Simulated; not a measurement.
**KBr: short molecular dynamics of a 4-atom cell**

How do the atoms of KBr (space group P6_3/mmc) move when started on their sites? Runs: PBE, 40 steps of 3 fs under a Nosé-Hoover thermostat at 100 K; r2SCAN, 30 steps of 1 fs under a Nosé-Hoover thermostat at 1000 K. The cell is a 1×1×1 supercell of the structure relaxed with r2SCAN.

Program: an electronic-structure code. Level of theory: DFT, plane waves, PAW, no spin polarisation. These are calculated values, not measurements.

### 1 The starting structure

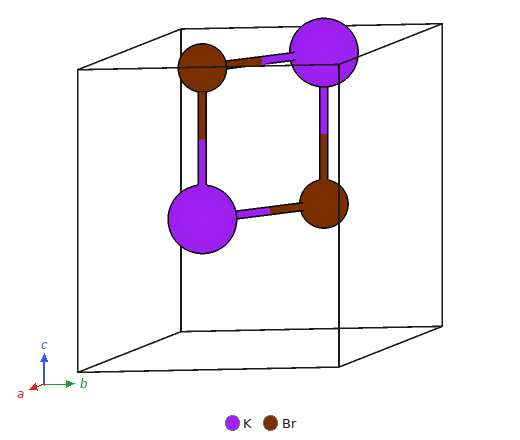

Start, viewed slightly off an axis; potassium purple, bromine brown. Each atom of the cell is drawn once.

Structure file:

```
K Br
1.0
     5.61858    0.00000    0.00000
    -2.80929    4.86583    0.00000
     0.00000    0.00000    6.55383
K Br
2 2
Direct
  0.33333 0.66667 0.93750
  0.66667 0.33333 0.43750
  0.33333 0.66667 0.43750
  0.66667 0.33333 0.93750
```

### 2 Run 1: PBE

Input file input.yaml:

```yaml
crystal:
  lattice:
    - [5.6185814203, 0.0, 0.0]
    - [-2.8092907101, 4.8658342432, 0.0]
    - [0.0, 0.0, 6.5538299466]
  atoms:
    - { symbol: K, position: [0.3333333333, 0.6666666667, -0.0625] }
    - { symbol: K, position: [0.6666666667, 0.3333333333, 0.4375] }
    - { symbol: Br, position: [0.3333333333, 0.6666666667, 0.4375] }
    - { symbol: Br, position: [0.6666666667, 0.3333333333, 0.9375] }
kpoints:
  mp_grid: { grid: [6, 6, 2] }
hamiltonian:
  xc: pbe
scf:
  occupations: { method: fermi_dirac, width: 0.02 }
md:
  ensemble: nvt_nose_hoover
  temperature: 100
  timestep: 3.0
  n_steps: 40
  initial_velocities: maxwell_boltzmann
  seed: 243
```

Command:

```sh
dft run input.yaml --threads 4 --pin off --max-ram 3686MiB --backend cpu --events-out ev --progress --plain --runs-dir out
```

Log, cut to the lines that bear on the results:

```text
Warning: md: disabling space-group detection — thermal motion breaks the input geometry's symmetry, so no spatial operation reduces the k-mesh or symmetrises the density; time reversal is kept, so that k and −k are solved as one point where they differ and the mesh holds both, and exact [...]
Warning: RAYON_NUM_THREADS=4 ignored (pool sized by the plan → 4); use --threads N
[...]
Pseudopotentials: kind: paw
Pseudopotential: K, paw, valence charge 9, recommended cutoff 420 eV (normal), K.paw
Pseudopotential: Br, paw, valence charge 7, recommended cutoff 420 eV (normal), Br.paw
Functional definition: PBE
[...]
Crystal: 4 atoms, lattice volume = 179.176 Å³
Basis set: ecut = 420 eV, 3549 PW (Γ), exchange–correlation on 80×80×90 points (8 copies of the dense FFT grid, shifted against one another)
Bands: 20, of which v1, the nominal top of the filled ones, is band 16 counted from 1 (15 counted from 0)
Symmetry: 1 space group operations
k-points: 40 of 72 (time reversal used)
[...]
SCF iter   1: F=—  HF=-8648.830644 eV  |F-HF|=—  |Δ(HF+E_count)|=         —  Δρ=1.68e-4  dr2=5.72e-5  ethr=1.77e-3  ⟨swp⟩=8.2  Hψ=4833  notcnv=0
[...]
md step     0: t =     0.00 fs  T =   100.0 K  F+E_penalty+E_count = -8648.82995663 eV  E_kin = 0.038778 eV  conserved = -8648.79117863 eV  (8 SCF iters)
[...]
md step    10: t =    30.00 fs  T =    70.1 K  F+E_penalty+E_count = -8648.81818309 eV  E_kin = 0.027174 eV  conserved = -8648.79116456 eV  (5 SCF iters)
[...]
md step    20: t =    60.00 fs  T =    25.6 K  F+E_penalty+E_count = -8648.79991851 eV  E_kin = 0.009922 eV  conserved = -8648.79114683 eV  (5 SCF iters)
[...]
md step    30: t =    90.00 fs  T =    28.5 K  F+E_penalty+E_count = -8648.79918877 eV  E_kin = 0.011040 eV  conserved = -8648.79114886 eV  (5 SCF iters)
[...]
md step    39: t =   117.00 fs  T =    82.9 K  F+E_penalty+E_count = -8648.81308607 eV  E_kin = 0.032162 eV  conserved = -8648.79116442 eV  (2 SCF iters)
[...]
md step    40: t =   120.00 fs  T =    90.8 K  F+E_penalty+E_count = -8648.81468346 eV  E_kin = 0.035218 eV  conserved = -8648.79116625 eV  (5 SCF iters)
SCF converged after 5 iterations
Free energy (F): -8648.814683 eV
[...]
E sigma→0 (E₀):  -8648.814683 eV
Fermi energy:    1.819330 eV
[...]
--- Forces (eV/Å), atoms counted from 1 ---
  atom   1  K      0.12375747    -0.06404283    -0.05710218
  atom   2  K     -0.03076662     0.02775497    -0.05559961
  atom   3  Br    -0.03212354    -0.00691393     0.07858543
  atom   4  Br    -0.06086603     0.04320190     0.03410632
[...]
--- MD trajectory: 40 steps, t = 0.0 → 120.0 fs ---
  final state: T = 90.8 K   F+E_penalty+E_count = -8648.81468346 eV   E_kin = 0.035218 eV
  conserved energy: peak-to-peak 3.389e-5 eV (8.473e-6 eV/atom) over 120.0 fs
```

It took 1.9 min on 4 threads of Intel Xeon at 2.50GHz (Skylake/Cascade Lake), shared host; peak memory 0.56 GiB.

### 3 What the atoms did

One step in 2; energies are changes from step 0; msd is the mean square displacement from the start, the centre of mass held:

```tsv
time (fs)	T (K)	potential energy change (meV/atom)	conserved energy change (meV/atom)	msd K (Å²)	msd Br (Å²)
0.0	100	0.0	0.00	0.000	0.000
6.0	99	0.1	0.00	0.000	0.000
12.0	94	0.5	0.00	0.001	0.000
18.0	88	1.2	0.00	0.002	0.000
24.0	80	2.0	0.00	0.004	0.001
30.0	70	2.9	0.00	0.006	0.001
36.0	60	4.0	0.00	0.008	0.001
42.0	50	5.0	0.01	0.011	0.001
48.0	40	6.0	0.01	0.013	0.002
54.0	32	6.8	0.01	0.015	0.002
60.0	26	7.5	0.01	0.017	0.002
66.0	21	8.0	0.01	0.019	0.003
72.0	19	8.3	0.01	0.021	0.003
78.0	20	8.3	0.01	0.022	0.003
84.0	23	8.1	0.01	0.022	0.003
90.0	28	7.7	0.01	0.022	0.004
96.0	37	7.1	0.01	0.022	0.004
102.0	48	6.3	0.01	0.022	0.004
108.0	61	5.5	0.00	0.021	0.005
114.0	75	4.6	0.00	0.020	0.006
120.0	91	3.8	0.00	0.018	0.007
```

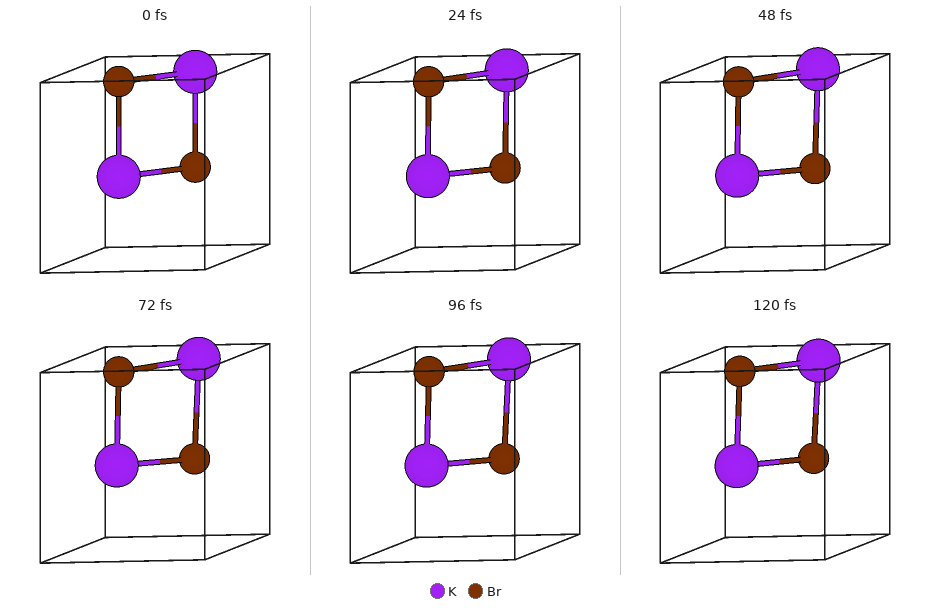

The system at six times, viewed slightly off an axis. Each atom of the cell is drawn once. Atoms are followed across the cell's faces. Sticks are the contacts of the first frame, kept unless stretched by 40 %.

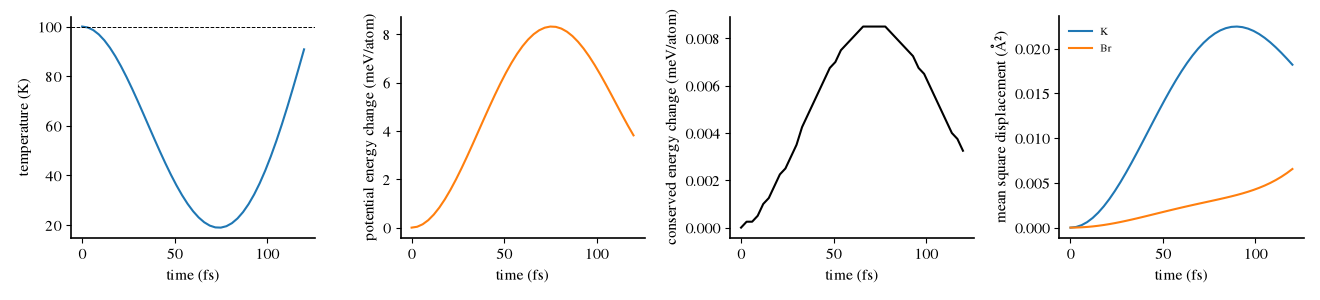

Time series of the run, each on its own scale. The dashed line is the set temperature.

### 4 Frames from the trajectory

Extended XYZ, with forces in eV/Å:

```xyz
4
Lattice="5.619 0.000 0.000 -2.809 4.866 0.000 0.000 0.000 6.554" Properties=species:S:1:pos:R:3:forces:R:3 pbc="T T T" time_fs=15.0 T=91 dE=0.0033
K    -0.039    3.263   -0.381    0.054   -0.029   -0.063
K     2.825    1.609    2.883   -0.012    0.020   -0.025
Br    0.010    3.244    2.851    0.002   -0.016    0.063
Br    2.811    1.619    6.139   -0.044    0.025    0.025
4
Lattice="5.619 0.000 0.000 -2.809 4.866 0.000 0.000 0.000 6.554" Properties=species:S:1:pos:R:3:forces:R:3 pbc="T T T" time_fs=30.0 T=70 dE=0.0118
K    -0.075    3.280   -0.356    0.098   -0.052   -0.119
K     2.839    1.597    2.897   -0.022    0.038   -0.048
Br    0.020    3.244    2.836    0.003   -0.030    0.120
Br    2.811    1.616    6.134   -0.079    0.044    0.047
4
Lattice="5.619 0.000 0.000 -2.809 4.866 0.000 0.000 0.000 6.554" Properties=species:S:1:pos:R:3:forces:R:3 pbc="T T T" time_fs=45.0 T=45 dE=0.0219
K    -0.106    3.295   -0.337    0.129   -0.069   -0.162
K     2.853    1.587    2.909   -0.029    0.052   -0.067
Br    0.030    3.244    2.825    0.003   -0.041    0.164
Br    2.809    1.614    6.131   -0.103    0.058    0.065
4
Lattice="5.619 0.000 0.000 -2.809 4.866 0.000 0.000 0.000 6.554" Properties=species:S:1:pos:R:3:forces:R:3 pbc="T T T" time_fs=60.0 T=26 dE=0.0300
K    -0.130    3.306   -0.326    0.150   -0.079   -0.185
K     2.865    1.580    2.917   -0.034    0.060   -0.080
Br    0.041    3.242    2.817    0.002   -0.047    0.191
Br    2.804    1.614    6.129   -0.117    0.066    0.075
4
Lattice="5.619 0.000 0.000 -2.809 4.866 0.000 0.000 0.000 6.554" Properties=species:S:1:pos:R:3:forces:R:3 pbc="T T T" time_fs=75.0 T=19 dE=0.0333
K    -0.146    3.312   -0.326    0.160   -0.084   -0.186
K     2.876    1.576    2.921   -0.037    0.062   -0.086
Br    0.052    3.239    2.815   -0.002   -0.047    0.194
Br    2.796    1.616    6.130   -0.121    0.069    0.078
4
Lattice="5.619 0.000 0.000 -2.809 4.866 0.000 0.000 0.000 6.554" Properties=species:S:1:pos:R:3:forces:R:3 pbc="T T T" time_fs=90.0 T=28 dE=0.0308
K    -0.154    3.315   -0.337    0.160   -0.084   -0.162
K     2.885    1.575    2.920   -0.037    0.057   -0.084
Br    0.063    3.234    2.818   -0.009   -0.040    0.174
Br    2.784    1.620    6.132   -0.114    0.067    0.072
4
Lattice="5.619 0.000 0.000 -2.809 4.866 0.000 0.000 0.000 6.554" Properties=species:S:1:pos:R:3:forces:R:3 pbc="T T T" time_fs=105.0 T=54 dE=0.0237
K    -0.154    3.313   -0.357    0.149   -0.078   -0.118
K     2.893    1.577    2.914   -0.035    0.045   -0.074
Br    0.075    3.228    2.826   -0.019   -0.026    0.134
Br    2.768    1.626    6.137   -0.094    0.059    0.057
4
Lattice="5.619 0.000 0.000 -2.809 4.866 0.000 0.000 0.000 6.554" Properties=species:S:1:pos:R:3:forces:R:3 pbc="T T T" time_fs=120.0 T=91 dE=0.0153
K    -0.145    3.306   -0.387    0.124   -0.064   -0.057
K     2.900    1.583    2.903   -0.031    0.028   -0.056
Br    0.088    3.220    2.839   -0.032   -0.007    0.079
Br    2.748    1.635    6.144   -0.061    0.043    0.034
```

### 5 Run 2: r2SCAN

Changes to input.yaml since step 2:

```diff
@@ -13,11 +13,11 @@
 hamiltonian:
-  xc: pbe
+  xc: r2scan
 scf:
-  occupations: { method: fermi_dirac, width: 0.02 }
+  occupations: { method: fermi_dirac, width: 0.086 }
 md:
   ensemble: nvt_nose_hoover
-  temperature: 100
-  timestep: 3.0
-  n_steps: 40
+  temperature: 1000
+  timestep: 1.0
+  n_steps: 30
   initial_velocities: maxwell_boltzmann
-  seed: 243
+  seed: 2545
```

Command:

```sh
dft run input.yaml --threads 4 --pin off --max-ram 3686MiB --backend cpu --events-out ev --progress --plain --runs-dir out
```

Log, cut to the lines that bear on the results:

```text
Warning: md: disabling space-group detection — thermal motion breaks the input geometry's symmetry, so no spatial operation reduces the k-mesh or symmetrises the density; time reversal is kept, so that k and −k are solved as one point where they differ and the mesh holds both, and exact [...]
Warning: RAYON_NUM_THREADS=4 ignored (pool sized by the plan → 4); use --threads N
[...]
[... 1 set-up line as earlier in the session ...]
Pseudopotential: K, paw, valence charge 9, recommended cutoff 500 eV (meta_gga), K.paw
Pseudopotential: Br, paw, valence charge 7, recommended cutoff 500 eV (meta_gga), Br.paw
Functional definition: r2SCAN
[...]
Crystal: 4 atoms, lattice volume = 179.176 Å³
Basis set: ecut = 500 eV, 4553 PW (Γ), exchange–correlation on 180×180×192 points (64 copies of the dense FFT grid, shifted against one another)
Bands: 20, of which v1, the nominal top of the filled ones, is band 16 counted from 1 (15 counted from 0)
[... 1 set-up line as earlier in the session ...]
k-points: 40 of 72 (time reversal used)
[...]
md step    29: t =    29.00 fs  T =   747.8 K  F+E_penalty+E_count = -8678.25242090 eV  E_kin = 0.289974 eV  conserved = -8677.96372074 eV  (2 SCF iters)
[...]
md step    30: t =    30.00 fs  T =   733.2 K  F+E_penalty+E_count = -8678.24659287 eV  E_kin = 0.284307 eV  conserved = -8677.96371998 eV  (6 SCF iters)
[...]
SCF iter   2: F=-8678.246593 eV  HF=-8678.246593 eV  |F-HF|=1.55e-10  |Δ(HF+E_count)|=  2.02e-10  Δρ=1.90e-7  dr2=8.25e-11  dr2_τ=4.74e-12  ethr=1.29e-12  ⟨swp⟩=3.0  Hψ=2158  notcnv=0
[...]
SCF converged after 2 iterations
Free energy (F): -8678.246593 eV
[...]
E sigma→0 (E₀):  -8678.246593 eV
Fermi energy:    1.832759 eV
[...]
--- Forces (eV/Å), atoms counted from 1 ---
  atom   1  K      0.22714022     0.11778087    -0.28192191
  atom   2  K      0.11762942    -0.29406586    -0.15035589
  atom   3  Br    -0.19578917     0.27119336     0.26278168
  atom   4  Br    -0.14898090    -0.09492151     0.16957011
[...]
--- MD trajectory: 30 steps, t = 0.0 → 30.0 fs ---
  final state: T = 733.2 K   F+E_penalty+E_count = -8678.24659287 eV   E_kin = 0.284307 eV
  conserved energy: peak-to-peak 1.711e-5 eV (4.276e-6 eV/atom) over 30.0 fs
```

Run time: 4.1 min. Hardware: 4 threads of Intel Xeon at 2.50GHz (Skylake/Cascade Lake), shared host; peak memory 0.94 GiB.

### 6 Frames and traces

One step in 2; energies are changes from step 0; msd is the mean square displacement from the start, the centre of mass held:

```tsv
time (fs)	T (K)	potential energy change (meV/atom)	conserved energy change (meV/atom)	msd K (Å²)	msd Br (Å²)
0.0	1000	0.0	0.00	0.000	0.000
2.0	999	0.1	0.00	0.000	0.000
4.0	994	0.6	0.00	0.001	0.000
6.0	987	1.3	0.00	0.002	0.001
8.0	977	2.2	0.00	0.004	0.001
10.0	965	3.4	0.00	0.006	0.002
12.0	950	4.9	0.00	0.008	0.003
14.0	933	6.5	0.00	0.011	0.003
16.0	913	8.4	0.00	0.015	0.004
18.0	892	10.5	0.00	0.018	0.006
20.0	869	12.8	0.00	0.023	0.007
22.0	844	15.2	0.00	0.027	0.008
24.0	818	17.8	0.00	0.032	0.010
26.0	791	20.5	0.00	0.037	0.011
28.0	762	23.3	0.00	0.042	0.013
30.0	733	26.2	0.00	0.047	0.015
```

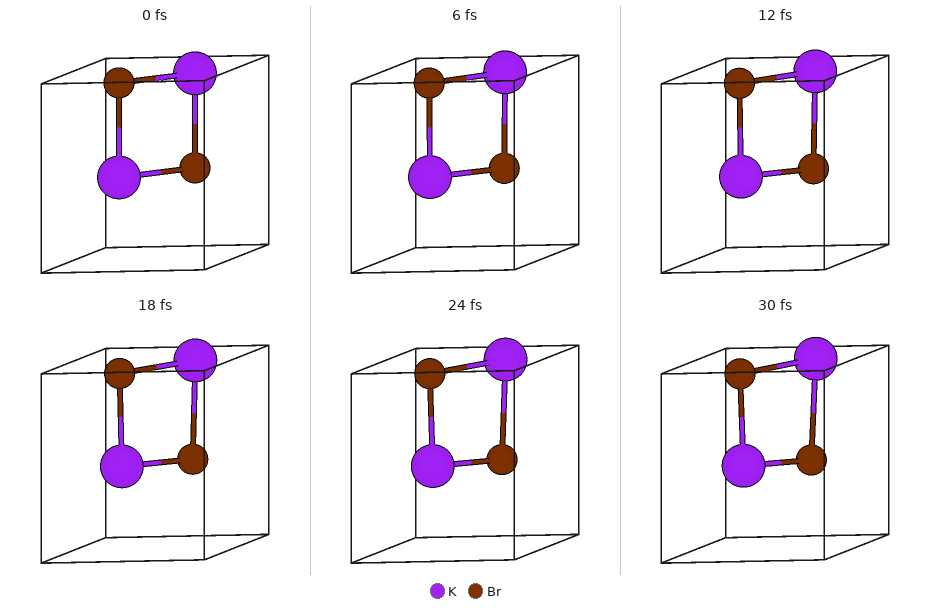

Six frames of the run, seen slightly off an axis. Each atom of the cell is drawn once. Atoms are followed across the cell's faces. Sticks are the contacts of the first frame, kept unless stretched by 40 %.

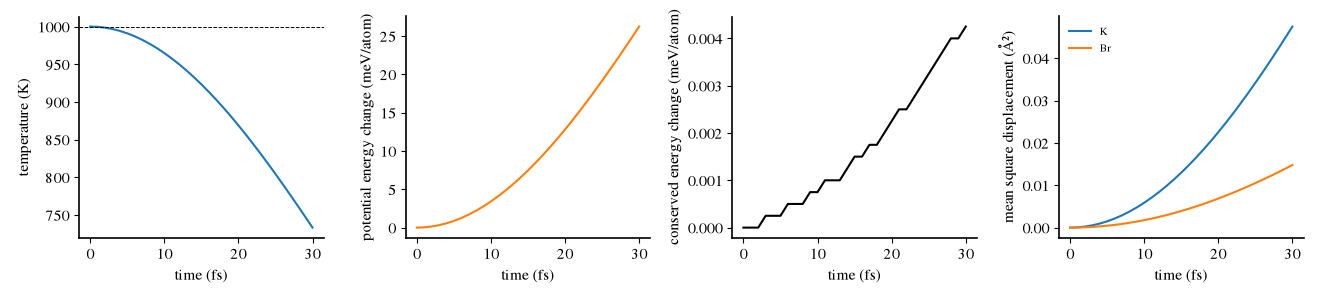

Traces against time; each panel has its own scale. The dashed line is the set temperature.

### 7 Snapshots as a file

Extended XYZ, with forces in eV/Å:

```xyz
4
Lattice="5.619 0.000 0.000 -2.809 4.866 0.000 0.000 0.000 6.554" Properties=species:S:1:pos:R:3:forces:R:3 pbc="T T T" time_fs=4.0 T=994 dE=0.0022
K    -0.025    3.237   -0.391    0.030    0.015   -0.040
K     2.816    1.649    2.879    0.009   -0.053   -0.023
Br    0.016    3.232    2.859   -0.020    0.049    0.038
Br    2.802    1.624    6.138   -0.019   -0.011    0.024
4
Lattice="5.619 0.000 0.000 -2.809 4.866 0.000 0.000 0.000 6.554" Properties=species:S:1:pos:R:3:forces:R:3 pbc="T T T" time_fs=8.0 T=977 dE=0.0088
K    -0.049    3.230   -0.373    0.060    0.030   -0.080
K     2.822    1.676    2.890    0.021   -0.101   -0.045
Br    0.032    3.220    2.850   -0.042    0.093    0.076
Br    2.795    1.626    6.133   -0.039   -0.023    0.049
4
Lattice="5.619 0.000 0.000 -2.809 4.866 0.000 0.000 0.000 6.554" Properties=species:S:1:pos:R:3:forces:R:3 pbc="T T T" time_fs=11.0 T=958 dE=0.0164
K    -0.067    3.225   -0.360    0.083    0.041   -0.109
K     2.827    1.696    2.899    0.031   -0.134   -0.062
Br    0.044    3.211    2.843   -0.061    0.124    0.104
Br    2.790    1.628    6.128   -0.054   -0.032    0.067
4
Lattice="5.619 0.000 0.000 -2.809 4.866 0.000 0.000 0.000 6.554" Properties=species:S:1:pos:R:3:forces:R:3 pbc="T T T" time_fs=15.0 T=923 dE=0.0298
K    -0.091    3.218   -0.342    0.115    0.058   -0.148
K     2.833    1.722    2.910    0.046   -0.174   -0.083
Br    0.060    3.200    2.835   -0.087    0.161    0.141
Br    2.782    1.629    6.123   -0.074   -0.045    0.090
4
Lattice="5.619 0.000 0.000 -2.809 4.866 0.000 0.000 0.000 6.554" Properties=species:S:1:pos:R:3:forces:R:3 pbc="T T T" time_fs=19.0 T=881 dE=0.0465
K    -0.115    3.212   -0.325    0.146    0.074   -0.186
K     2.840    1.748    2.920    0.064   -0.211   -0.103
Br    0.076    3.189    2.827   -0.115    0.195    0.176
Br    2.775    1.631    6.117   -0.095   -0.058    0.113
4
Lattice="5.619 0.000 0.000 -2.809 4.866 0.000 0.000 0.000 6.554" Properties=species:S:1:pos:R:3:forces:R:3 pbc="T T T" time_fs=22.0 T=844 dE=0.0609
K    -0.132    3.207   -0.313    0.169    0.086   -0.214
K     2.845    1.766    2.928    0.078   -0.236   -0.117
Br    0.087    3.181    2.821   -0.137    0.218    0.201
Br    2.769    1.633    6.114   -0.110   -0.068    0.130
4
Lattice="5.619 0.000 0.000 -2.809 4.866 0.000 0.000 0.000 6.554" Properties=species:S:1:pos:R:3:forces:R:3 pbc="T T T" time_fs=26.0 T=791 dE=0.0821
K    -0.155    3.201   -0.298    0.199    0.102   -0.249
K     2.852    1.790    2.938    0.097   -0.267   -0.134
Br    0.103    3.170    2.814   -0.166    0.246    0.233
Br    2.761    1.634    6.109   -0.130   -0.082    0.150
4
Lattice="5.619 0.000 0.000 -2.809 4.866 0.000 0.000 0.000 6.554" Properties=species:S:1:pos:R:3:forces:R:3 pbc="T T T" time_fs=30.0 T=733 dE=0.1049
K    -0.177    3.196   -0.283    0.227    0.118   -0.282
K     2.860    1.813    2.947    0.118   -0.294   -0.150
Br    0.118    3.160    2.807   -0.196    0.271    0.263
Br    2.753    1.636    6.104   -0.149   -0.095    0.170
```

### 8 Results

| quantity | value |
| --- | --- |
| run 1: length | 40 steps of 3 fs |
| run 1: temperature, first and last step | 100 and 91 K |
| run 1: temperature, second half | mean 40 K, from 19 to 91 K |
| run 1: potential energy, second half | +7 meV/atom from this run's first step |
| run 1: largest change of the conserved energy | 0.01 meV/atom |
| run 1: mean square displacement, second half | K 0.021, Br 0.004 Å² |
| run 2: length | 30 steps of 1 fs |
| run 2: temperature, first and last step | 1000 and 733 K |
| run 2: temperature, second half | mean 834 K, from 733 to 923 K |
| run 2: potential energy, second half | +16 meV/atom from this run's first step |
| run 2: largest change of the conserved energy | 0.00 meV/atom |
| run 2: mean square displacement, second half | K 0.029, Br 0.009 Å² |

Run 1: Against a set 100 K the second half averages 40 K, going from 26 to 91 K over that half; 7 meV/atom has gone into potential energy, and a thermostat that acts over some 100 fs has not made it up in 120 fs. The conserved energy strays from its start by at most 0.01 meV/atom, 0.2 % of the mean kinetic energy, so a step of 3 fs is short enough over this time. The farthest move is 0.19 Å, against a mean nearest distance of 3.2 Å at the start: no atom has changed site so far. Run 2: Against a set 1000 K the second half averages 834 K, going from 923 to 733 K over that half; 16 meV/atom has gone into potential energy, and a thermostat that acts over some 100 fs has not made it up in 30 fs. The conserved energy strays from its start by at most 0.00 meV/atom, under 0.1 % of the mean kinetic energy, which is good for a step of 1 fs. The farthest move is 0.22 Å, against a mean nearest distance of 3.2 Å at the start: no atom has changed site so far. Averages from a run of 120 fs with 4 atoms are rough.
